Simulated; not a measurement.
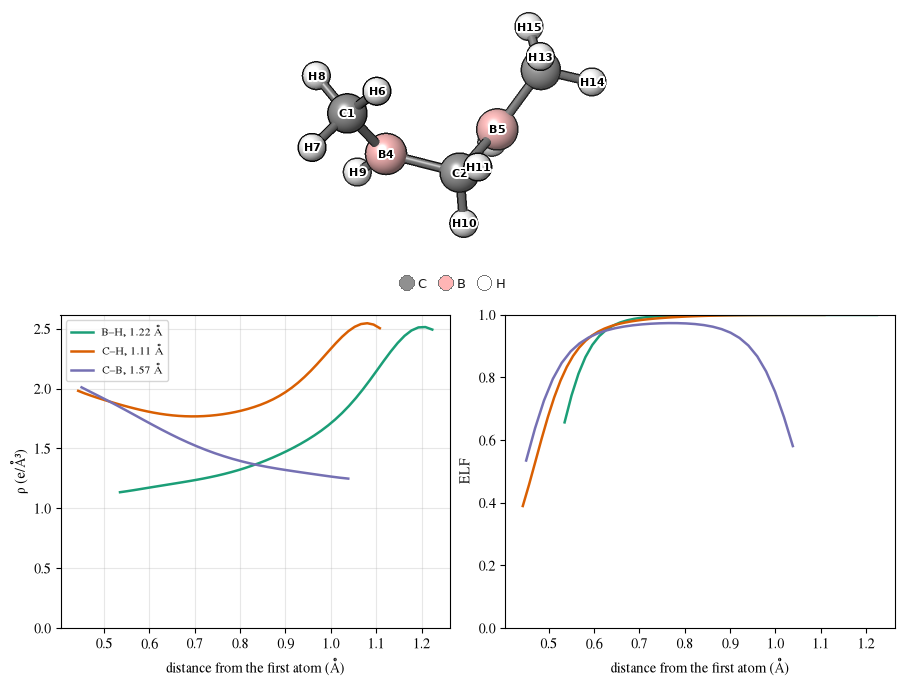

The picture shows: C₃H₁₀B₂ (SMILES CBCBC). Electron density and ELF along straight lines between neighbouring atoms. The curves leave out the atomic cores. The structure is drawn too.

Geometry: PBE-D3(BJ)/def2-SVP.

Method: isolated molecule in a Gaussian basis; Kohn-Sham density functional theory, functional PBE0.

```json
{"atom": "C", "x (Å)": "-1.9130", "y (Å)": "-1.4495", "z (Å)": "0.8735"}
{"atom": "C", "x (Å)": "-1.5384", "y (Å)": "1.2175", "z (Å)": "0.2500"}
{"atom": "C", "x (Å)": "-1.0310", "y (Å)": "2.4174", "z (Å)": "2.6909"}
{"atom": "B", "x (Å)": "-2.4456", "y (Å)": "-0.0542", "z (Å)": "0.3982"}
{"atom": "B", "x (Å)": "-1.9342", "y (Å)": "2.1673", "z (Å)": "1.4344"}
{"atom": "H", "x (Å)": "-0.8763", "y (Å)": "-1.4607", "z (Å)": "1.2644"}
{"atom": "H", "x (Å)": "-1.9463", "y (Å)": "-2.1248", "z (Å)": "-0.0146"}
{"atom": "H", "x (Å)": "-2.5966", "y (Å)": "-1.9278", "z (Å)": "1.6075"}
{"atom": "H", "x (Å)": "-3.6344", "y (Å)": "0.0498", "z (Å)": "0.1281"}
{"atom": "H", "x (Å)": "-1.8862", "y (Å)": "1.7298", "z (Å)": "-0.6766"}
{"atom": "H", "x (Å)": "-0.4561", "y (Å)": "0.9789", "z (Å)": "0.2280"}
{"atom": "H", "x (Å)": "-3.0161", "y (Å)": "2.7364", "z (Å)": "1.3814"}
{"atom": "H", "x (Å)": "-0.1117", "y (Å)": "1.8022", "z (Å)": "2.7549"}
{"atom": "H", "x (Å)": "-0.7288", "y (Å)": "3.4908", "z (Å)": "2.6823"}
{"atom": "H", "x (Å)": "-1.6165", "y (Å)": "2.3083", "z (Å)": "3.6303"}
```

Q: What can be read from the curves?

A: B–H (1.22 Å): ρ at the midpoint is about 1.2 e/Å³; the ELF climbs to about 1 towards the hydrogen, as it does in any bond to H (an ordinary covalent bond to hydrogen).
C–H (1.11 Å): ρ at the midpoint is about 1.8 e/Å³; the ELF climbs to about 1 towards the hydrogen (an ordinary covalent bond to hydrogen).
C–B (1.57 Å): ρ is about 1.4 e/Å³ halfway; the ELF peaks at about 1 between the atoms: a shared electron pair.

The run behind this (15 atoms in its input) took 3.3 s (wall time) on 2 threads of Intel Xeon Platinum 8488C (Sapphire Rapids). The command was `dft run input.yaml --threads 2 --pin off --max-ram 4350MiB --events-out events.jsonl --progress --plain --runs-dir runs`. The host was shared with other jobs. The program was a development build.
